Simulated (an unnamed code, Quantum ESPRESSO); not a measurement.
# 1T-ZrS2 on 1T-SnS2, AA stacking: the gap along the path at a withheld member of a series

Method. Quantum ESPRESSO 7.5, PBE, GBRV ultrasoft. Cell and atoms are relaxed without a field with a D3(BJ) correction and then held. Sawtooth field with dipole correction, 17 Å of vacuum in the starting cell, Fermi-Dirac smearing of 0.002 Ry; bands along a path at each field. The series steps the field along the normal.

| field along the normal | gap along the path (eV) |
| --- | --- |
| 0 V/Å | 1.0417 |
| 0.05 V/Å | 1.0315 |
| 0.1 V/Å | 1.0192 |
| 0.2 V/Å | 0.9842 |
| 0.4 V/Å | 0.8702 |

To predict: What is the gap along the path at 0.3 V/Å?

**Fit.** The rows at 0.2 V/Å and 0.4 V/Å give a slope of (0.8702 − (0.9842))/(0.4 − (0.2)) = −0.57, so a straight line gives 0.9272 eV. A parabola through these and the row at 0.1 V/Å gives 0.9345 eV.

**Check.** 0.9341 eV. The line misses by −0.0069 and the parabola by +0.0004 eV. The parabola does better.

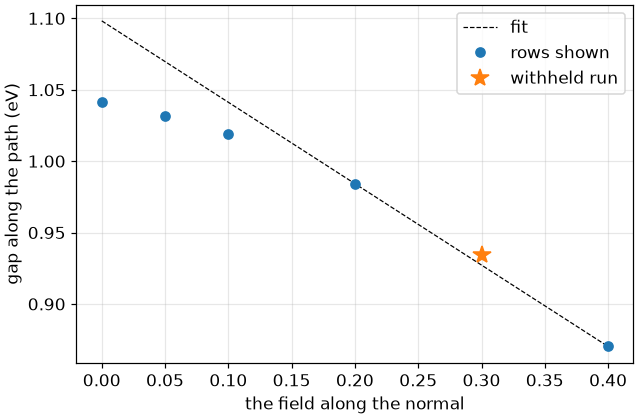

The rows shown, the fit and the withheld run.

**Limits.** Ions are held; semilocal gaps are too small; in strong fields empty levels can belong to the vacuum; one stacking. The layers share one strained lattice. Members without a usable value, or on the other side of zero field or charge, are not listed.

Wall times in the study that this comes from, which may hold more runs than are used here (PBE, ZrSnS4, 6 atoms), all on 4 MPI ranks of Arm Neoverse V1, shared host:

| program | run | k-mesh | cutoff | runs | wall time |
| --- | --- | --- | --- | --- | --- |
| Quantum ESPRESSO's pw.x | SCF | 12×12×1 | 40 Ry | 11 | 2.3 to 15 min each |
| Quantum ESPRESSO's pp.x | post-processing | – | – | 11 | 1.3 to 1.4 s each |
| Quantum ESPRESSO's pw.x | bands at fixed density | – | 40 Ry | 11 | 50 to 59 s each |

Each time is that of one step. Some steps read the files of earlier runs, which need not all be listed here.
